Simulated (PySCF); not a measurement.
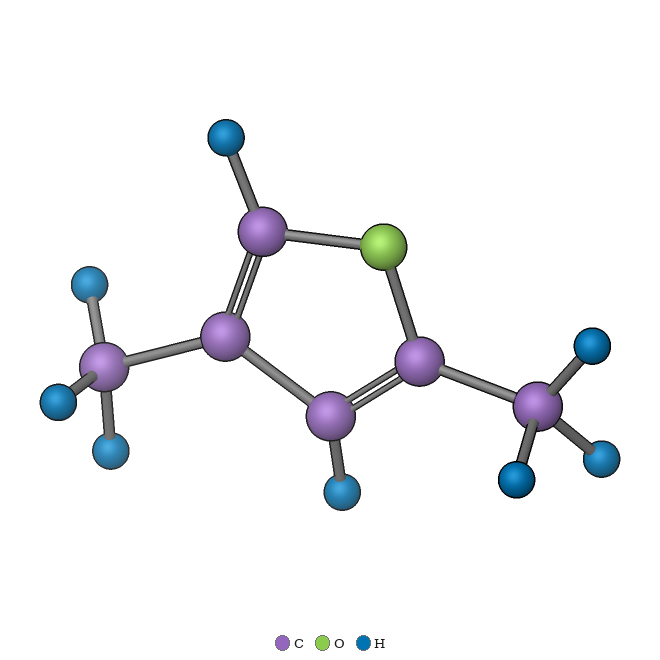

Geometry: a frame of a GFN2-xTB molecular-dynamics simulation, not a minimum. Level of theory: PBE0/pcSseg-1, gas phase (PySCF 2.14.0).

Q: Estimate the HOMO energy (Kohn–Sham orbital).

A: −6.33 eV.

Q: What is the HOMO–LUMO gap?

A: 6.58 eV.

Q: Give the dipole moment at this level.

A: 0.93 D.

The PBE0/pcSseg-1 NMR shielding run behind this (15 atoms in its input) took 44 s of wall time on one thread (processor not recorded).
